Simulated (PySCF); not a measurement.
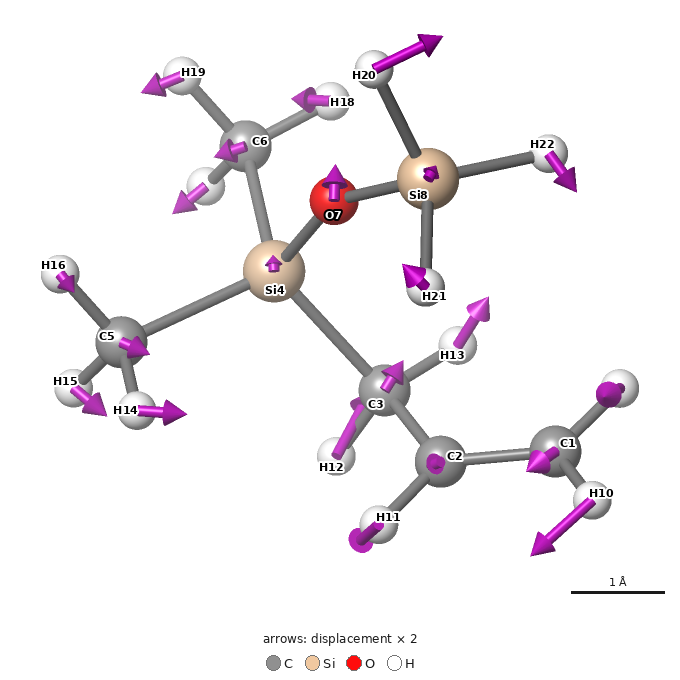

This is a relaxation of C5H14OSi2. The starting structure is drawn; purple arrows show the displacements, magnified 2 times. The two geometries are superimposed by the best rigid fit.

A ball-and-stick model, seen from a free direction.

The start comes from GFN2-xTB. Its atoms were then displaced at random by about 0.01 Å.

Theory: PBE0-D3(BJ)/def2-SVP geometry optimisation, gas phase in PySCF. 

> What happened in the run?

Over 11 geometry steps the energy falls by 6.47 kcal/mol. The largest move after the best rigid fit is that of an H atom, 0.47 Å. By element the largest moves are H 0.47 Å, C 0.25 Å, O 0.21 Å, Si 0.10 Å. Some distances before and after: H–Si 1.445 → 1.494 Å, C–Si 1.912 → 1.871 Å, C–C 1.307 → 1.337 Å, O–Si 1.638 → 1.666 Å. Bond angles that change, for instance: Si–O–Si 157.1° → 149.9°, O–Si–H 103.5° → 108.0°, H–Si–H 112.5° → 108.4°.

The PBE0-D3(BJ)/def2-SVP geometry optimisation behind this (22 atoms in its input) needed 6.8 min of wall time on one thread of Arm Neoverse N1, with a peak memory of 0.83 GiB. The host was shared with other jobs, which can slow a run.
